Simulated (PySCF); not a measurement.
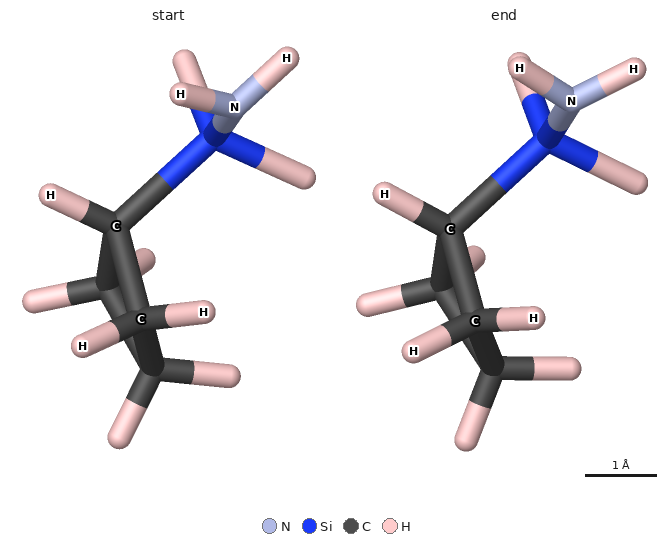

The structure of C4H11NSi before (left) and after (right) a relaxation, at one scale.

Style: stick. Shown from a free direction.

The start comes from GFN2-xTB. Its atoms were then displaced at random by about 0.01 Å.

Method: PBE0-D3(BJ)/def2-SVP geometry optimisation, gas phase in PySCF 2.14.0, density-fitted response routines. 

Question: Summarise the run.

Answer: The largest move after the best rigid fit is that of an H atom, 0.37 Å. By element the largest moves are H 0.37 Å, N 0.09 Å, Si 0.07 Å, C 0.07 Å. Near-neighbour distances that change, for instance: C–C 1.498 → 1.541 Å, H–Si 1.464 → 1.506 Å, C–H 1.079 → 1.104 Å, N–Si 1.712 → 1.737 Å. Bond angles that change, for instance: N–Si–C 104.7° → 109.8°, C–C–H 112.6° → 117.4°, Si–C–H 112.0° → 108.7°. Over 8 geometry steps the energy falls by 17.4 kJ/mol. Cost: 88 s on 1 thread of Intel(R) Xeon(R) Platinum 8259CL CPU @ 2.50GHz, with other jobs on the host.
